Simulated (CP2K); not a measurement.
# SVWN5/cc-pVDZ run of C3H7F (2-fluoropropane)

What is the vertical ionisation energy of C3H7F (2-fluoropropane) at SVWN5/cc-pVDZ? 

Program for the calculation: CP2K 2026.2.

2 further runs of the same task are left out: 1 that didn't finish, 1 set aside as unsound or not needed.

## 1. Starting point

The species is C3H7F (11 atoms), meant as a singlet with charge 0. SMILES: `CC(C)F`. The coordinates come from a PBE0-D4/def2-TZVP relaxation.

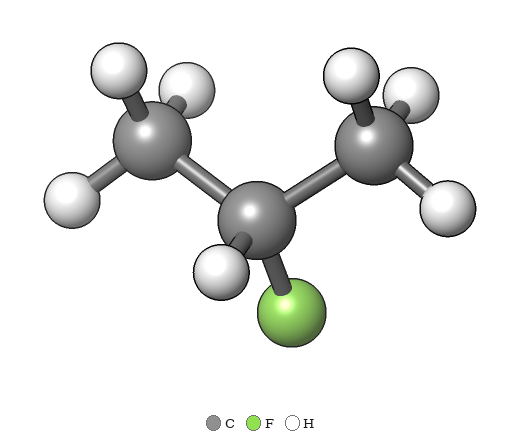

The structure, seen from a chosen angle (carbon grey, fluorine green, hydrogen white).

## 2. A single-point energy at SVWN5/cc-pVDZ

The input, qs.inp:

```
&GLOBAL
  PROJECT_NAME qs
  RUN_TYPE ENERGY
  PRINT_LEVEL MEDIUM
&END GLOBAL

&FORCE_EVAL
  METHOD QS
  &DFT
    BASIS_SET_FILE_NAME ./cc_pvdz.basis
    POTENTIAL_FILE_NAME POTENTIAL
    CHARGE 0
    MULTIPLICITY 1
    &QS
      METHOD GAPW
      EPS_DEFAULT 1.0E-10
    &END QS
    &MGRID
      CUTOFF 280
      REL_CUTOFF 50
      NGRIDS 4
    &END MGRID
    # no periodic images
    &POISSON
      PERIODIC NONE
      POISSON_SOLVER MULTIPOLE
    &END POISSON
    # SCF settings
    &SCF
      SCF_GUESS ATOMIC
      EPS_SCF 1.0E-06
      MAX_SCF 50
      &OT ON
        MINIMIZER DIIS
        PRECONDITIONER FULL_ALL
      &END OT
      &OUTER_SCF
        EPS_SCF 1.0E-06
        MAX_SCF 10
      &END OUTER_SCF
    &END SCF
    # exchange and correlation
    &XC
      &XC_FUNCTIONAL
        &LDA_X
        &END LDA_X
        &LDA_C_VWN
        &END LDA_C_VWN
      &END XC_FUNCTIONAL
    &END XC
    &PRINT
      &MOMENTS
        PERIODIC F
        REFERENCE COM
        MAX_MOMENT 1
      &END MOMENTS
      &MO_CUBES
        NLUMO 3
        NHOMO -1
        WRITE_CUBE F
      &END MO_CUBES
      &LOWDIN ON
      &END LOWDIN
      &HIRSHFELD OFF
      &END HIRSHFELD
    &END PRINT
  &END DFT
  &SUBSYS
    &CELL
      ABC [angstrom] 10 10.6 10.1
      PERIODIC NONE
    &END CELL
    &COORD
      C     -0.234500     1.045100    -0.703000
      C     -0.479600    -0.306600    -0.081300
      C      0.626400    -0.766200     0.834700
      F     -0.614100    -1.242400    -1.108400
      H     -1.041900     1.303400    -1.390000
      H     -0.180600     1.814100     0.071000
      H      0.707700     1.043900    -1.256000
      H     -1.436600    -0.307200     0.453700
      H      1.578500    -0.788700     0.299400
      H      0.417300    -1.766700     1.216600
      H      0.722800    -0.085600     1.683800
    &END COORD
    &TOPOLOGY
      &CENTER_COORDINATES
      &END CENTER_COORDINATES
    &END TOPOLOGY
    &KIND C
      BASIS_SET cc-pVDZ
      POTENTIAL ALL
      LEBEDEV_GRID 194
      RADIAL_GRID 100
    &END KIND
    &KIND F
      BASIS_SET cc-pVDZ
      POTENTIAL ALL
      LEBEDEV_GRID 194
      RADIAL_GRID 100
    &END KIND
    &KIND H
      BASIS_SET cc-pVDZ
      POTENTIAL ALL
      LEBEDEV_GRID 194
      RADIAL_GRID 100
    &END KIND
  &END SUBSYS
&END FORCE_EVAL
```

Command:

```bash
$ OMP_NUM_THREADS=1 cp2k.psmp -i qs.inp -o qs.out
```

Output:

```text
CP2K| version string:                                       CP2K version 2026.2
[...]
 GLOBAL| Method name                                                        CP2K
[...]
 GLOBAL| Run type                                                         ENERGY
[...]
 DFT| Spin restricted Kohn-Sham (RKS) calculation                            RKS
 DFT| Multiplicity                                                             1
[...]
 DFT| Charge                                                                   0
[...]
 FUNCTIONAL| LDA_X:
[...]
 FUNCTIONAL| LDA_C_VWN:
[...]
 QS| Method:                                                                GAPW
[...]
 QS| Density cutoff [a.u.]:                                                140.0
[...]
 QS| Relative density cutoff [a.u.]:                                        25.0
[...]
                             - Atoms:                                         11
[...]
                             - Spherical basis functions:                     91
[...]
 Number of electrons:                                                         34
[...]
     1 OT DIIS     0.15E+00    0.6     0.19702354      -209.7583212518 -2.10E+02
[...]
    20 OT DIIS     0.15E+00    0.6     0.00000091      -216.6063271093 -2.07E-09
  *** SCF run converged in    20 steps ***
[...]
  Overlap energy of the core charge distribution:               0.00000593803751
  Self energy of the core charge distribution:               -201.77494725403753
  Core Hamiltonian energy:                                    -23.17701459853303
  Hartree energy:                                              59.21937697925943
  Exchange-correlation energy:                                -11.29278013966618
[...]
                     Mulliken Population Analysis
 #  Atom  Element  Kind  Atomic population                           Net charge
       1     C        1          6.124493                             -0.124493
       2     C        1          5.980083                              0.019917
       3     C        1          6.124594                             -0.124594
       4     F        2          9.200407                             -0.200407
       5     H        3          0.930204                              0.069796
       6     H        3          0.940208                              0.059792
       7     H        3          0.934082                              0.065918
       8     H        3          0.961625                              0.038375
       9     H        3          0.933857                              0.066143
      10     H        3          0.930319                              0.069681
      11     H        3          0.940127                              0.059873
 # Total charge                             34.000000                 -0.000000
[...]
  Dipole moment [Debye]
    X=  0.2600269E+00 Y=  0.1118631E+01 Z=  0.1171334E+01  Total=      1.6404188
[...]
 WARNING : did not converge in ot_eigensolver
 number of iterations          299  exceeded maximum
 current gradient / target gradient   1.0523327686314646E-004  /    1.0000000000000001E-005
[...]
 HOMO - LUMO gap [eV] :    8.170521
 ENERGY| Total FORCE_EVAL ( QS ) energy [hartree]           -216.606327109272371
[...]
```

Wall time 15 s (1 thread of Arm Neoverse V1, shared host); peak memory 0.57 GiB.

## 3. The doublet cation

The input, gas.inp:

```
&FORCE_EVAL
    METHOD QUICKSTEP
    &DFT
        BASIS_SET_FILE_NAME ./cc_pvdz.basis
        POTENTIAL_FILE_NAME POTENTIAL
        CHARGE 1
        MULTIPLICITY 2
        UKS T
        &QS
            METHOD GAPW
            EPS_DEFAULT 1.0E-10
        &END QS
        &MGRID
            CUTOFF 280
            REL_CUTOFF 50
            NGRIDS 4
        &END MGRID
        &POISSON
            PERIODIC NONE
            POISSON_SOLVER MULTIPOLE
        &END POISSON
        &SCF
            SCF_GUESS ATOMIC
            EPS_SCF 1.0E-06
            MAX_SCF 50
            &OT
                MINIMIZER DIIS
                PRECONDITIONER FULL_ALL
            &END OT
            &OUTER_SCF
                EPS_SCF 1.0E-06
                MAX_SCF 8
            &END OUTER_SCF
        &END SCF
        &XC
            &XC_FUNCTIONAL
                &LDA_X
                &END LDA_X
                &LDA_C_VWN
                &END LDA_C_VWN
            &END XC_FUNCTIONAL
        &END XC
        &PRINT
            &MOMENTS
                PERIODIC F
                REFERENCE COM
                MAX_MOMENT 1
            &END MOMENTS
            &MO_CUBES
                NLUMO 1
                NHOMO -1
                WRITE_CUBE F
            &END MO_CUBES
            &LOWDIN ON
            &END LOWDIN
            &HIRSHFELD OFF
            &END HIRSHFELD
        &END PRINT
    &END DFT
    &SUBSYS
        &CELL
            ABC 10 10.6 10.1
            PERIODIC NONE
        &END CELL
        &COORD
            C     -0.234500     1.045100    -0.703000
            C     -0.479600    -0.306600    -0.081300
            C      0.626400    -0.766200     0.834700
            F     -0.614100    -1.242400    -1.108400
            H     -1.041900     1.303400    -1.390000
            H     -0.180600     1.814100     0.071000
            H      0.707700     1.043900    -1.256000
            H     -1.436600    -0.307200     0.453700
            H      1.578500    -0.788700     0.299400
            H      0.417300    -1.766700     1.216600
            H      0.722800    -0.085600     1.683800
        &END COORD
        &TOPOLOGY
            &CENTER_COORDINATES
            &END CENTER_COORDINATES
        &END TOPOLOGY
        &KIND C
            BASIS_SET cc-pVDZ
            POTENTIAL ALL
            LEBEDEV_GRID 194
            RADIAL_GRID 100
        &END KIND
        &KIND F
            BASIS_SET cc-pVDZ
            POTENTIAL ALL
            LEBEDEV_GRID 194
            RADIAL_GRID 100
        &END KIND
        &KIND H
            BASIS_SET cc-pVDZ
            POTENTIAL ALL
            LEBEDEV_GRID 194
            RADIAL_GRID 100
        &END KIND
    &END SUBSYS
&END FORCE_EVAL
&GLOBAL
    PROJECT_NAME gas
    RUN_TYPE ENERGY
    PRINT_LEVEL MEDIUM
&END GLOBAL
```

Command:

```bash
$ OMP_NUM_THREADS=1 cp2k.psmp -i gas.inp > gas.out 2>&1
```

Output:

```text
CP2K| version string:                                       CP2K version 2026.2
[...]
 GLOBAL| Method name                                                        CP2K
[...]
 GLOBAL| Run type                                                         ENERGY
[...]
 DFT| Spin unrestricted (spin-polarized) Kohn-Sham calculation               UKS
 DFT| Multiplicity                                                             2
[...]
 DFT| Charge                                                                   1
[...]
 FUNCTIONAL| LDA_X:
[...]
 FUNCTIONAL| LDA_C_VWN:
[...]
 QS| Method:                                                                GAPW
[...]
 QS| Density cutoff [a.u.]:                                                140.0
[...]
 QS| Relative density cutoff [a.u.]:                                        25.0
[...]
                             - Atoms:                                         11
[...]
                             - Spherical basis functions:                     91
[...]
 Number of electrons:                                                         17
[...]
     1 OT DIIS     0.15E+00    1.0     0.15293617      -204.8303494317 -2.05E+02
[...]
    20 OT DIIS     0.15E+00    1.1     0.00000098      -216.2031668518 -6.21E-09
  *** SCF run converged in    20 steps ***
[...]
  Overlap energy of the core charge distribution:               0.00000593803751
  Self energy of the core charge distribution:               -201.77494725403753
  Core Hamiltonian energy:                                    -23.61654836084810
  Hartree energy:                                              59.72670404921570
  Exchange-correlation energy:                                -10.92884413619064
[...]
                     Mulliken Population Analysis
 #  Atom  Element  Kind  Atomic population (alpha,beta) Net charge  Spin moment
       1     C        1         3.115958     3.007271    -0.123230     0.108687
       2     C        1         3.084958     2.952766    -0.037724     0.132192
       3     C        1         3.115586     3.007086    -0.122672     0.108500
       4     F        2         4.631032     4.362483     0.006485     0.268548
       5     H        3         0.425115     0.408389     0.166496     0.016725
       6     H        3         0.423058     0.423619     0.153323    -0.000560
       7     H        3         0.442631     0.366409     0.190959     0.076222
       8     H        3         0.470556     0.273385     0.256060     0.197171
       9     H        3         0.442837     0.366536     0.190628     0.076301
      10     H        3         0.425226     0.408435     0.166339     0.016791
      11     H        3         0.423043     0.423621     0.153336    -0.000578
 # Total charge and spin       17.000000    16.000000     1.000000     1.000000
[...]
  Dipole moment [Debye]
    X=  0.3923195E+00 Y=  0.1922444E+01 Z=  0.2044860E+01  Total=      2.8339301
[...]
 HOMO - LUMO gap [eV] :    0.059421
 ENERGY| Total FORCE_EVAL ( QS ) energy [hartree]           -216.203166851843292
[...]
```

Run time: 79 s. Hardware: 1 thread of Arm Neoverse V1, shared host; peak memory 0.61 GiB.

## 4. Summary of results

At SVWN5/cc-pVDZ:

```
                                          quantity          value
                       singlet C3H7F: total energy  -216.60633 Eh
                      singlet C3H7F: dipole moment         1.64 D
                        singlet C3H7F: HOMO energy       -7.24 eV
                        singlet C3H7F: LUMO energy        0.93 eV
                      singlet C3H7F: HOMO–LUMO gap        8.17 eV
                      doublet cation: total energy  -216.20317 Eh
doublet cation: HOMO energy (highest over α and β)      -14.62 eV
 doublet cation: LUMO energy (lowest over α and β)      -14.56 eV
                              doublet cation: ⟨S²⟩          0.751
vertical ionisation energy (to the doublet cation)      10.971 eV
```

In words: The vertical ionisation energy comes to 10.97 eV (1058 kJ/mol). The negative HOMO energy of the first species, 7.24 eV, lies 3.73 eV below that difference.
